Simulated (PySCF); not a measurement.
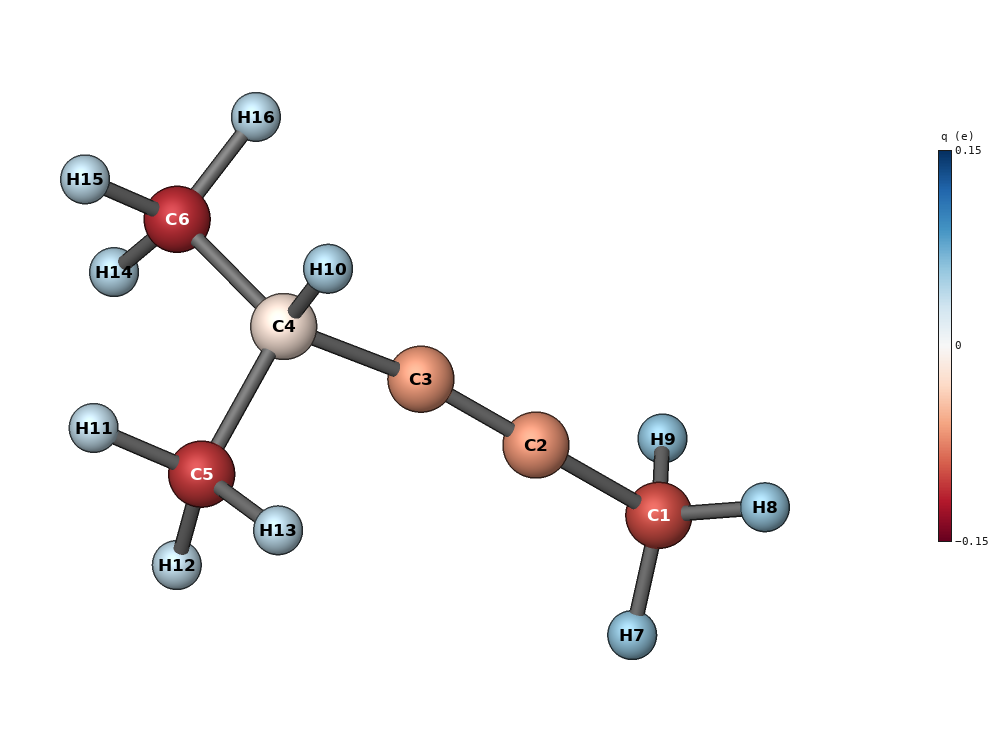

Atoms are coloured by their Hirshfeld charges. Geometry: a distorted geometry made from a computed GFN2-xTB structure, not a minimum. Level of theory: PBE0/pcSseg-1, gas phase (PySCF 2.14.0).

List the Hirshfeld charges.

```json
{"atom": "C1", "value (e)": "−0.10"}
{"atom": "C2", "value (e)": "−0.07"}
{"atom": "C3", "value (e)": "−0.06"}
{"atom": "C4", "value (e)": "−0.02"}
{"atom": "C5", "value (e)": "−0.11"}
{"atom": "C6", "value (e)": "−0.11"}
{"atom": "H7", "value (e)": "0.06"}
{"atom": "H8", "value (e)": "0.06"}
{"atom": "H9", "value (e)": "0.06"}
{"atom": "H10", "value (e)": "0.05"}
{"atom": "H11", "value (e)": "0.04"}
{"atom": "H12", "value (e)": "0.04"}
{"atom": "H13", "value (e)": "0.04"}
{"atom": "H14", "value (e)": "0.04"}
{"atom": "H15", "value (e)": "0.04"}
{"atom": "H16", "value (e)": "0.04"}
```

Timing: the PBE0/pcSseg-1 NMR shielding run behind this (16 atoms in its input) took 17 s on one thread (processor not recorded).
